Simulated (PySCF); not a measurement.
**C5H5NOS: runs on many settings**

Aim: see how C5H5NOS (`CCOC(=C=S)C#N`) answers to the choice of functional, basis, grid and SCF options.

Computed with PySCF 2.14.0, with density-fitted response routines of our own, on a single molecule in the gas phase. Atoms are numbered from 0 throughout.

**1. The starting structure**

13 atoms, charge 0, multiplicity 1; geometry from: GFN2-xTB.

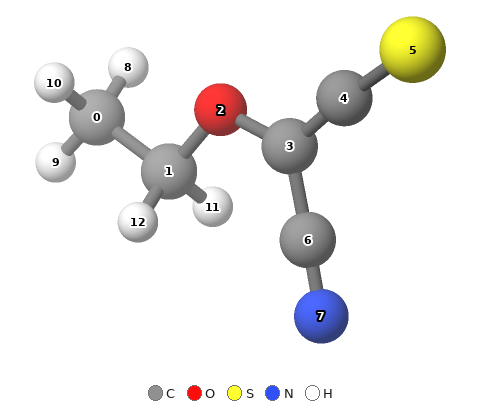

The starting geometry (carbon grey, oxygen red, sulfur yellow, nitrogen blue, hydrogen white), atoms numbered; sticks join atoms by distance.

**2. Indirect couplings: revPBE/aug-cc-pVDZ**

What the job is given:

```
{"job": {"kind": "j", "xc": "revPBE", "basis": "aug-cc-pVDZ"}, "charge": 0, "multiplicity": 1}
C     -2.187860     0.026221    -0.123928
C     -0.746742    -0.452777    -0.132982
O      0.072949     0.673204     0.133757
C      1.422634     0.437225     0.167101
C      2.325723     1.376303     0.400511
S      3.480222     2.378576     0.661556
C      1.954574    -0.853426    -0.051623
N      2.366769    -1.910467    -0.231636
H     -2.330686     0.788313    -0.885073
H     -2.851625    -0.809323    -0.324183
H     -2.431872     0.454055     0.844558
H     -0.487424    -0.883492    -1.110338
H     -0.591051    -1.223927     0.634550
```

Method: revPBE/aug-cc-pVDZ indirect spin-spin coupling, non-relativistic, gas phase.

Started as:

```console
$ OMP_NUM_THREADS=1 python probes_run.py task.json out
```

This one command runs all jobs of the session in turn.

The program printed:

```text
coarse grid: 12304 points
cycle   1  E = -721.3736457678  dE =  1.168e+00  |g| = 6.831e-01  |ddm| = 1.146e+01
cycle   2  E = -719.9156034867  dE =  1.458e+00  |g| = 2.290e+00  |ddm| = 5.621e+00
cycle   3  E = -721.4034653012  dE = -1.488e+00  |g| = 5.394e-01  |ddm| = 5.053e+00
cycle   4  E = -721.4696536897  dE = -6.619e-02  |g| = 2.287e-01  |ddm| = 1.434e+00
cycle   5  E = -721.4749039452  dE = -5.250e-03  |g| = 1.735e-01  |ddm| = 7.191e-01
cycle   6  E = -721.4809818607  dE = -6.078e-03  |g| = 5.872e-02  |ddm| = 3.419e-01
cycle   7  E = -721.4817568478  dE = -7.750e-04  |g| = 2.305e-02  |ddm| = 1.366e-01
cycle   8  E = -721.4818846229  dE = -1.278e-04  |g| = 7.735e-03  |ddm| = 5.582e-02
cycle   9  E = -721.4818997291  dE = -1.511e-05  |g| = 3.785e-03  |ddm| = 2.558e-02
cycle  10  E = -721.4819047288  dE = -5.000e-06  |g| = 8.122e-04  |ddm| = 1.252e-02
final grid: 116848 points
cycle  11  E = -721.5040690529  dE =  1.766e-05  |g| = 2.185e-02  |ddm| = 3.633e-01
cycle  12  E = -721.5031860036  dE =  8.830e-04  |g| = 5.967e-02  |ddm| = 1.603e-01
cycle  13  E = -721.5041454637  dE = -9.595e-04  |g| = 1.256e-02  |ddm| = 1.268e-01
cycle  14  E = -721.5041877664  dE = -4.230e-05  |g| = 2.584e-03  |ddm| = 2.288e-02
cycle  15  E = -721.5041891395  dE = -1.373e-06  |g| = 9.385e-04  |ddm| = 5.359e-03
cycle  16  E = -721.5041893123  dE = -1.728e-07  |g| = 3.239e-04  |ddm| = 1.601e-03
cycle  17  E = -721.5041893371  dE = -2.476e-08  |g| = 1.018e-04  |ddm| = 8.641e-04
cycle  18  E = -721.5041893399  dE = -2.858e-09  |g| = 5.647e-05  |ddm| = 4.024e-04
cycle  19  E = -721.5041893409  dE = -9.595e-10  |g| = 1.077e-05  |ddm| = 1.507e-04
converged SCF energy = -721.5041893409

Indirect spin-spin couplings (Hz)
  i      j    bonds     total        FC       PSO       DSO        SD
  0 C    1 C    1     92.051    92.510    -0.662     0.203         -
  0 C    2 O    2     -9.538    -9.608     0.087    -0.017         -
  0 C    3 C    3      4.880     4.927     0.026    -0.073         -
  0 C    4 C    4     -0.198    -0.181     0.027    -0.044         -
  0 C    6 C    4     -0.281    -0.265     0.021    -0.037         -
  0 C    8 H    1    144.151   142.590     0.879     0.682         -
  0 C    9 H    1    138.644   137.031     0.963     0.650         -
  0 C   10 H    1    144.189   142.629     0.878     0.682         -
  0 C   11 H    2     -5.050    -4.899     0.022    -0.173         -
  0 C   12 H    2     -5.048    -4.897     0.020    -0.172         -
  1 C    2 O    1     14.207    14.653    -0.300    -0.146         -
  1 C    3 C    2     -1.911    -1.800    -0.118     0.006         -
  1 C    4 C    3      3.294     3.268     0.099    -0.073         -
  1 C    5 S    4      0.166     0.061     0.123    -0.018         -
  1 C    6 C    3      3.496     3.464    -0.051     0.082         -
  1 C    7 N    4     -0.174    -0.126    -0.042     0.005    -0.011
  1 C    8 H    2     -5.823    -5.685    -0.025    -0.114         -
  1 C    9 H    2      1.363     1.362     0.107    -0.106         -
  1 C   10 H    2     -5.817    -5.680    -0.023    -0.114         -
  1 C   11 H    1    145.261   144.386    -0.186     1.061         -
  1 C   12 H    1    145.238   144.363    -0.186     1.061         -
  2 O    3 C    1      9.633     9.924    -0.112    -0.179         -
  2 O    4 C    2    -17.883   -13.254    -4.620    -0.009         -
  2 O    6 C    2     -1.317    -1.268    -0.039    -0.011         -
  2 O    7 N    3      1.305     0.003     1.059    -0.020     0.262
  2 O    8 H    3     -1.589    -1.411    -0.109    -0.069         -
  2 O    9 H    3    -13.027   -13.086    -0.172     0.231         -
  2 O   10 H    3     -1.607    -1.429    -0.109    -0.069         -
  2 O   11 H    2     -0.591    -0.367    -0.287     0.063         -
  2 O   12 H    2     -0.588    -0.363    -0.289     0.064         -
  3 C    4 C    1    179.848   186.037    -6.518     0.329         -
  3 C    5 S    2     -3.137     1.138    -4.253    -0.023         -
  3 C    6 C    1    158.453   160.386    -2.297     0.364         -
  3 C    7 N    2      4.625     3.167     0.898     0.052     0.508
  3 C    8 H    4     -0.440    -0.391     0.175    -0.225         -
  3 C    9 H    4      1.778     1.848     0.237    -0.307         -
  3 C   10 H    4     -0.439    -0.389     0.175    -0.224         -
  3 C   11 H    3      1.088     1.041    -0.059     0.106         -
  3 C   12 H    3      1.099     1.052    -0.058     0.105         -
  4 C    5 S    1    -16.716     1.637   -18.385     0.032         -
  4 C    6 C    2      4.084     3.745     0.266     0.073         -
  4 C    7 N    3      0.816    -1.307     2.135     0.026    -0.039
  4 C    9 H    5      0.240     0.299     0.164    -0.223         -
  5 S    6 C    3      0.215     0.594    -0.372    -0.006         -
  5 S    7 N    4      2.720    -0.023     2.387     0.006     0.350
  6 C    7 N    1    -10.613    -7.549     1.314    -0.028    -4.351
  6 C    9 H    5     -0.211    -0.187     0.113    -0.136         -
  8 H    9 H    2    -13.113   -12.580     2.197    -2.730         -
  8 H   10 H    2    -12.080   -11.607     2.081    -2.554         -
  8 H   11 H    3      3.744     3.794     0.306    -0.356         -
  8 H   12 H    3      9.374    10.245     1.918    -2.788         -
  9 H   10 H    2    -13.119   -12.586     2.197    -2.730         -
  9 H   11 H    3      1.434     1.459     0.345    -0.370         -
  9 H   12 H    3      1.448     1.470     0.340    -0.362         -
 10 H   11 H    3      9.397    10.267     1.918    -2.788         -
 10 H   12 H    3      3.720     3.771     0.310    -0.362         -
 11 H   12 H    2     -8.260    -7.906     1.340    -1.694         -
```

Run time: 38 s. Hardware: 1 thread of Intel Xeon 6975P-C, shared host; peak memory 0.73 GiB.

The run ended normally, but its values are not to be used for the molecule: the state lies near a triplet instability (lowest triplet Hessian root 0.044 Eh), which can inflate the couplings, so they are set aside.

**3. Ultraviolet spectrum: HF/6-31G**

Same as in step 2 but for these lines:

```diff
@@ -1,2 +1,2 @@
-{"job": {"kind": "j", "xc": "revPBE", "basis": "aug-cc-pVDZ"}, "charge": 0, "multiplicity": 1}
+{"job": {"kind": "uv", "xc": "HF", "basis": "6-31G", "nstates": 6, "ntriplets": 2, "tda": true, "scf": {"conv": 1e-15, "max_cycle": 93}}, "charge": 0, "multiplicity": 1}
 C     -2.187860     0.026221    -0.123928
```

Level: TDA HF/6-31G, vertical, gas phase, core orbitals frozen in the response.

The program printed:

```text
final grid: 116848 points
cycle   1  E = -718.5802040062  dE =  2.192e+00  |g| = 8.268e-01  |ddm| = 3.841e+00
cycle   2  E = -718.6387064446  dE = -5.850e-02  |g| = 7.987e-01  |ddm| = 1.764e+00
cycle   3  E = -718.7903620730  dE = -1.517e-01  |g| = 9.604e-02  |ddm| = 8.680e-01
cycle   4  E = -718.7938147213  dE = -3.453e-03  |g| = 4.444e-02  |ddm| = 1.829e-01
cycle   5  E = -718.7944196552  dE = -6.049e-04  |g| = 1.174e-02  |ddm| = 7.141e-02
cycle   6  E = -718.7944964487  dE = -7.679e-05  |g| = 4.703e-03  |ddm| = 2.545e-02
cycle   7  E = -718.7945157766  dE = -1.933e-05  |g| = 2.148e-03  |ddm| = 1.464e-02
cycle   8  E = -718.7945187215  dE = -2.945e-06  |g| = 7.580e-04  |ddm| = 5.103e-03
cycle   9  E = -718.7945194668  dE = -7.453e-07  |g| = 3.873e-04  |ddm| = 2.726e-03
cycle  10  E = -718.7945195916  dE = -1.248e-07  |g| = 1.353e-04  |ddm| = 1.113e-03
cycle  11  E = -718.7945196164  dE = -2.473e-08  |g| = 4.487e-05  |ddm| = 5.674e-04
cycle  12  E = -718.7945196186  dE = -2.286e-09  |g| = 2.024e-05  |ddm| = 1.519e-04
cycle  13  E = -718.7945196191  dE = -4.948e-10  |g| = 1.107e-05  |ddm| = 5.325e-05
cycle  14  E = -718.7945196193  dE = -1.787e-10  |g| = 5.030e-06  |ddm| = 3.464e-05
cycle  15  E = -718.7945196193  dE = -2.524e-11  |g| = 2.950e-06  |ddm| = 1.082e-05
cycle  16  E = -718.7945196193  dE = -1.592e-12  |g| = 1.155e-06  |ddm| = 8.545e-06
cycle  17  E = -718.7945196193  dE = -1.819e-12  |g| = 3.308e-07  |ddm| = 3.558e-06
cycle  18  E = -718.7945196193  dE = -4.093e-12  |g| = 1.257e-07  |ddm| = 1.046e-06
cycle  19  E = -718.7945196193  dE = -4.547e-13  |g| = 5.635e-08  |ddm| = 3.646e-07
cycle  20  E = -718.7945196193  dE =  2.274e-12  |g| = 3.029e-08  |ddm| = 1.050e-07
cycle  21  E = -718.7945196193  dE =  4.547e-13  |g| = 1.650e-08  |ddm| = 6.852e-08
cycle  22  E = -718.7945196193  dE =  0.000e+00  |g| = 1.334e-08  |ddm| = 1.769e-08
converged SCF energy = -718.7945196193

Static polarisability (au): isotropic 76.408, principal 38.542 63.494 127.189

Singlet excitations
state   eV       nm        f      main configurations
  1   2.1512    576.3   0.00010   H->L 0.97
  2   5.7565    215.4   0.00021   H-2->L 0.53, H-3->L 0.23, H-6->L 0.10
  3   6.0332    205.5   0.17469   H->L+1 0.64, H-1->L 0.27
  4   6.7380    184.0   0.00028   H->L+2 0.39, H-3->L+2 0.24, H-6->L 0.08
  5   7.0428    176.0   1.00383   H-1->L 0.42, H->L+1 0.15, H-4->L 0.10
  6   7.5259    164.7   0.00009   H-1->L+1 0.43, H-4->L+1 0.33, H-4->L+7 0.11

Triplet excitations (Tamm-Dancoff, eV): 1.7037 2.9782
```

It took 1.8 s on 1 thread of Intel Xeon 6975P-C, shared host.

Despite a needlessly tight threshold, the SCF converged in 22 cycles.

Frontier orbitals and where they lie:

| orbital | eV | atoms |
| --- | --- | --- |
| HOMO−3 | -13.73 | N7 32 %, C6 24 %, S5 11 % |
| HOMO−2 | -13.13 | S5 28 %, O2 22 %, C4 12 % |
| HOMO−1 | -12.49 | S5 56 %, C4 29 %, N7 6 % |
| HOMO | -8.91 | S5 41 %, C3 25 %, O2 12 % |
| LUMO | 0.56 | C4 48 %, S5 34 %, N7 5 % |
| LUMO+1 | 2.52 | C4 38 %, N7 19 %, C3 17 % |
| LUMO+2 | 5.24 | N7 37 %, C6 36 %, C4 10 % |

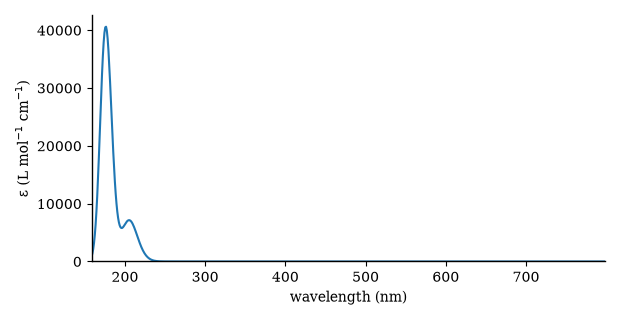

Absorption spectrum: each of the 6 states is a Gaussian band of 0.4 eV half-width at 1/e. Beyond the last state computed it falls off for lack of states.

Further results of this job:

```
           property  computed
  dipole moment (D)      2.49
polarisability (Å³)     11.32
 HOMO–LUMO gap (eV)      9.47
      −ε(HOMO) (eV)      8.91
```

**4. Shielding tensors: PBE0/ANO-RCC-VDZP**

What the job is given:

```
{"job": {"kind": "nmr", "xc": "PBE0", "basis": "ANO-RCC-VDZP", "pop": false, "scf": {"max_cycle": 72}}, "charge": 0, "multiplicity": 1}
C     -2.844218     0.034087    -0.161106
C     -0.970765    -0.588610    -0.172877
O      0.094834     0.875165     0.173884
C      1.849424     0.568392     0.217231
C      3.023440     1.789194     0.520664
S      4.524289     3.092149     0.860023
C      2.540946    -1.109454    -0.067110
N      3.076800    -2.483607    -0.301127
H     -3.029892     1.024807    -1.150595
H     -3.707112    -1.052120    -0.421438
H     -3.161434     0.590272     1.097925
H     -0.633651    -1.148540    -1.443439
H     -0.768366    -1.591105     0.824915
```

Level: GIAO PBE0/ANO-RCC-VDZP NMR shielding, non-relativistic, gas phase.

The program printed:

```text
final grid: 116848 points
cycle   1  E = -719.7740252383  dE = -7.909e-01  |g| = 1.134e+00  |ddm| = 4.790e+00
cycle   2  E = -710.7572704387  dE =  9.017e+00  |g| = 5.492e+00  |ddm| = 7.081e+00
cycle   3  E = -720.0581876950  dE = -9.301e+00  |g| = 6.440e-01  |ddm| = 6.285e+00
cycle   4  E = -720.0268169272  dE =  3.137e-02  |g| = 6.617e-01  |ddm| = 1.125e+00
cycle   5  E = -720.1518031867  dE = -1.250e-01  |g| = 1.924e-01  |ddm| = 8.406e-01
cycle   6  E = -720.1590871117  dE = -7.284e-03  |g| = 9.343e-02  |ddm| = 2.343e-01
cycle   7  E = -720.1600872749  dE = -1.000e-03  |g| = 6.809e-02  |ddm| = 1.482e-01
cycle   8  E = -720.1615480419  dE = -1.461e-03  |g| = 1.490e-02  |ddm| = 8.929e-02
cycle   9  E = -720.1615639560  dE = -1.591e-05  |g| = 1.192e-02  |ddm| = 2.065e-02
cycle  10  E = -720.1615992471  dE = -3.529e-05  |g| = 2.953e-03  |ddm| = 1.322e-02
cycle  11  E = -720.1616015837  dE = -2.337e-06  |g| = 1.210e-03  |ddm| = 3.916e-03
cycle  12  E = -720.1616020250  dE = -4.413e-07  |g| = 1.979e-04  |ddm| = 1.584e-03
cycle  13  E = -720.1616020344  dE = -9.306e-09  |g| = 1.122e-04  |ddm| = 3.675e-04
cycle  14  E = -720.1616020384  dE = -4.045e-09  |g| = 5.208e-05  |ddm| = 2.270e-04
cycle  15  E = -720.1616020390  dE = -5.633e-10  |g| = 4.022e-05  |ddm| = 9.393e-05
cycle  16  E = -720.1616020394  dE = -3.972e-10  |g| = 1.826e-05  |ddm| = 5.062e-05
converged SCF energy = -720.1616020394

GIAO shielding tensors (ppm)
atom      isotropic    diamagn.    paramagn.     s11        s22        s33       span
  0 C       61.095     241.483    -180.388     30.962     47.504    104.818     73.856
  1 C      -25.141     246.328    -271.469    -90.426    -39.092     54.094    144.520
  2 O     -325.987     388.804    -714.791   -607.559   -568.334    197.933    805.492
  3 C     -262.564     254.576    -517.140   -505.453   -302.549     20.310    525.762
  4 C     -695.397     256.579    -951.976  -1409.579   -403.449   -273.162   1136.417
  5 S    -2521.989    1060.760   -3582.748  -3888.368  -2246.122  -1431.476   2456.892
  6 C        9.057     259.003    -249.946   -178.276   -139.084    344.531    522.807
  7 N     -493.154     325.218    -818.372   -950.482   -564.201     35.222    985.705
  8 H       22.024      22.075      -0.051     20.720     21.231     24.120      3.400
  9 H       22.410      20.177       2.233     21.150     21.497     24.582      3.432
 10 H       22.022      22.079      -0.057     20.723     21.228     24.115      3.392
 11 H       19.751      24.946      -5.195     17.810     20.221     21.222      3.412
 12 H       19.752      24.952      -5.199     17.810     20.220     21.228      3.418
```

Wall time 26 s (1 thread of Intel Xeon 6975P-C, shared host); peak memory 0.68 GiB.

It converged, yet the result is unsound: all coordinates were scaled by 1.3.

(Continued in part 2 of 2.)
